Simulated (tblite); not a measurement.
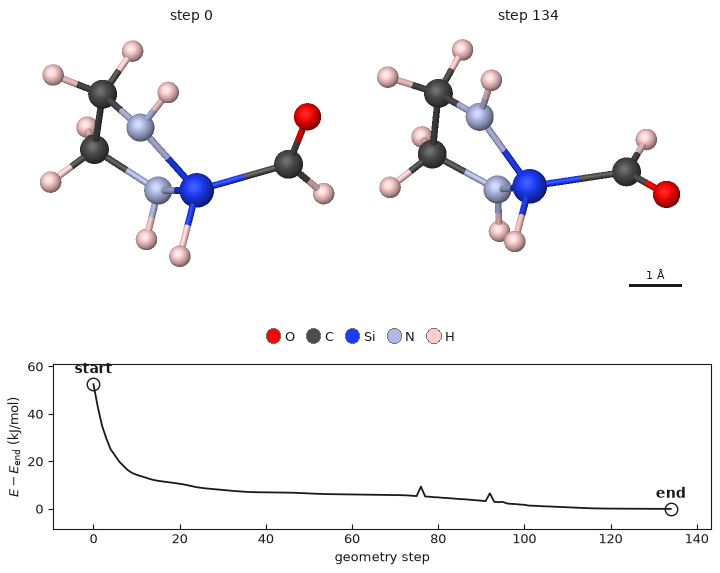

First and last geometry of a relaxation of C3H8N2OSi, with the history of the run. A ball-and-stick model, seen at a tilt.

These are results of GFN2-xTB geometry optimisation, gas phase in tblite 0.8.0, not measurements. 

> Read the history and describe the run.

It converged. The largest move after the best rigid fit is that of the O atom, 1.58 Å. By element the largest moves are O 1.58 Å, H 1.11 Å, N 0.22 Å, C 0.15 Å, Si 0.14 Å. Some distances before and after: C–Si 1.864 → 1.914 Å, C–N 1.479 → 1.449 Å, C–O 1.231 → 1.205 Å, C–H 1.093 → 1.113 Å. Among the angles between lasting bonds that change: Si–N–H 107.4° → 126.0°, Si–N–H 108.4° → 123.9°, N–Si–H 107.2° → 120.3°. Among other motions, torsion angles change about C–Si by about 90°, N–Si by about 20°. After 134 geometry steps the energy has fallen by 52.5 kJ/mol.

Cost: the GFN2-xTB geometry optimisation behind this (15 atoms in its input) took 2.6 s of wall time on one thread of Intel Xeon at 2.5 GHz, with a peak memory of 0.18 GiB. The host was shared with other jobs, which can slow a run.
